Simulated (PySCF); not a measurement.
## NMR shielding calculation of C4H15BN2NaP

System: C4H15BN2NaP.
Method: GIAO HF/pcSseg-1 NMR shielding, non-relativistic, gas phase (PySCF 2.14.0).

The geometry comes from this level: PBE0-D3(BJ)/def2-SVP. Figures and captions count atoms from 1; the log counts them from 0 in places.

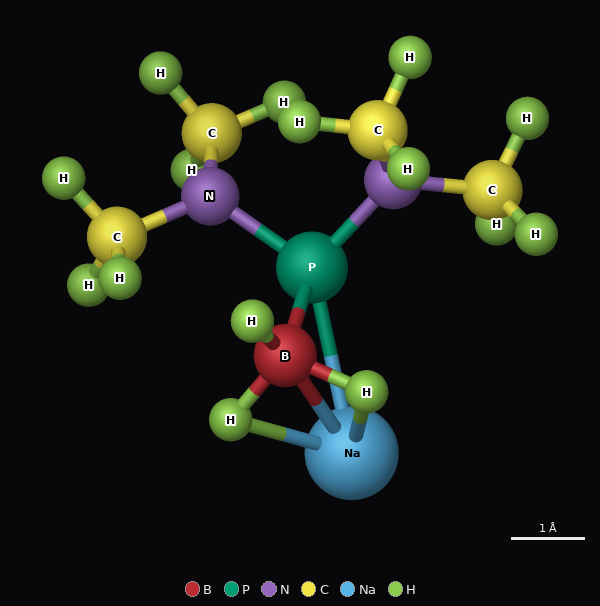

The input geometry (ball-and-stick view, seen at a tilt). Sticks mark near contacts.

### Results in brief

```csv
quantity,value
outcome,converged
total energy,−796.275811 hartree
HOMO,−7.29 eV
LUMO,0.04 eV
dipole moment,7.15 D
"isotropic shielding, B",143.2 ppm
"isotropic shielding, P",233.2 ppm
"isotropic shielding, N",256.4 to 259.9 ppm
"isotropic shielding, C",150.7 to 157.2 ppm
"isotropic shielding, Na",575.3 ppm
hardware,"8 threads of Intel Xeon @ 2.50GHz (Skylake/Cascade Lake), 189 GiB of memory available, shared host"
wall time,43 s (CPU time 100 s)
peak memory,2.9 GiB
```

### The input
```
{"job": {"kind": "nmr", "xc": "HF", "basis": "pcSseg-1", "pop": false}, "charge": 0, "multiplicity": 1}
B     -0.641488    -1.036427     1.600757
P      0.038244    -0.286122    -0.079179
N      1.451520     0.649600     0.207990
C      1.437514     1.610466     1.283151
C      2.734803     0.074015    -0.080458
N     -1.051317     0.976466    -0.551124
C     -2.443687     0.853622    -0.215203
C     -0.799202     1.562207    -1.842616
Na    -0.133339    -2.932432     0.066706
H      0.307960    -1.767655     1.959115
H     -0.943977    -0.257379     2.489174
H     -1.611738    -1.761985     1.292883
H      1.708837     1.169520     2.263531
H      0.430525     2.043540     1.364300
H      2.145573     2.431355     1.069759
H      3.470598     0.866557    -0.310513
H      2.657994    -0.583650    -0.960615
H      3.156110    -0.523745     0.757088
H     -3.006468     0.165884    -0.886852
H     -2.554015     0.489547     0.814917
H     -2.932919     1.841219    -0.284710
H     -1.201995     0.961195    -2.687426
H     -1.253093     2.567127    -1.899466
H      0.285469     1.676565    -1.984699
```

The first line tells a small driver script what to run in PySCF; the rest is the geometry in Å.

### What the program printed
```
final grid: 181848 points
cycle   1  E = -796.1746083419  dE =  1.484e+00  |g| = 5.096e-01  |ddm| = 4.148e+00
cycle   2  E = -796.2658117038  dE = -9.120e-02  |g| = 1.646e-01  |ddm| = 8.128e-01
cycle   3  E = -796.2743981393  dE = -8.586e-03  |g| = 5.997e-02  |ddm| = 2.325e-01
cycle   4  E = -796.2757396129  dE = -1.341e-03  |g| = 1.314e-02  |ddm| = 1.131e-01
cycle   5  E = -796.2757982928  dE = -5.868e-05  |g| = 4.124e-03  |ddm| = 2.258e-02
cycle   6  E = -796.2758089629  dE = -1.067e-05  |g| = 1.358e-03  |ddm| = 1.151e-02
cycle   7  E = -796.2758103439  dE = -1.381e-06  |g| = 4.541e-04  |ddm| = 4.111e-03
cycle   8  E = -796.2758105620  dE = -2.180e-07  |g| = 1.456e-04  |ddm| = 1.852e-03
cycle   9  E = -796.2758105832  dE = -2.124e-08  |g| = 3.927e-05  |ddm| = 6.177e-04
cycle  10  E = -796.2758105850  dE = -1.803e-09  |g| = 1.333e-05  |ddm| = 1.857e-04
cycle  11  E = -796.2758105852  dE = -1.824e-10  |g| = 3.985e-06  |ddm| = 5.943e-05
converged SCF energy = -796.2758105852

GIAO shielding tensors (ppm)
atom      isotropic    diamagn.    paramagn.     s11        s22        s33       span
  0 B      143.151     192.287     -49.136    134.149    138.956    156.348     22.199
  1 P      233.168     966.739    -733.571     89.231    273.635    336.638    247.407
  2 N      259.904     333.251     -73.347    204.469    284.916    290.326     85.857
  3 C      157.250     241.730     -84.480    138.524    146.188    187.036     48.512
  4 C      150.718     240.086     -89.369    127.243    136.218    188.692     61.450
  5 N      256.414     332.298     -75.884    198.933    283.386    286.923     87.989
  6 C      155.504     241.089     -85.584    139.050    139.980    187.483     48.433
  7 C      152.673     241.559     -88.886    127.683    142.681    187.654     59.971
  8 Na     575.295     628.856     -53.561    566.394    574.000    585.491     19.097
  9 H       31.755      33.042      -1.288     29.345     31.359     34.560      5.215
 10 H       29.784      31.540      -1.757     26.908     27.885     34.558      7.650
 11 H       31.847      33.216      -1.369     29.498     31.679     34.365      4.868
 12 H       29.535      30.341      -0.806     24.681     27.384     36.540     11.859
 13 H       28.554      31.122      -2.568     22.975     29.349     33.340     10.366
 14 H       29.795      30.084      -0.288     25.105     26.763     37.518     12.414
 15 H       29.242      29.198       0.044     24.355     26.313     37.057     12.701
 16 H       29.262      29.958      -0.696     24.812     27.756     35.218     10.406
 17 H       29.655      29.560       0.094     24.622     27.277     37.065     12.442
 18 H       30.241      29.938       0.302     25.796     27.222     37.704     11.908
 19 H       28.684      30.297      -1.613     22.696     29.418     33.939     11.243
 20 H       29.533      29.675      -0.143     24.597     26.744     37.257     12.661
 21 H       30.035      29.900       0.135     25.920     27.152     37.033     11.113
 22 H       29.698      29.944      -0.246     24.951     26.742     37.401     12.451
 23 H       28.995      30.834      -1.839     23.026     29.598     34.360     11.335
```

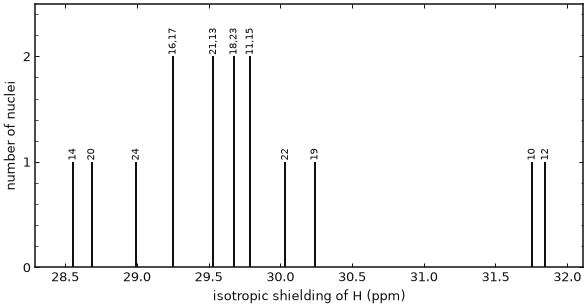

Isotropic shieldings of the hydrogen nuclei in this fixed geometry, labelled by atom number; shielding grows to the right, so chemical shift grows to the left. The least shielded is H14 (28.6 ppm), the most shielded H12 (31.8 ppm).
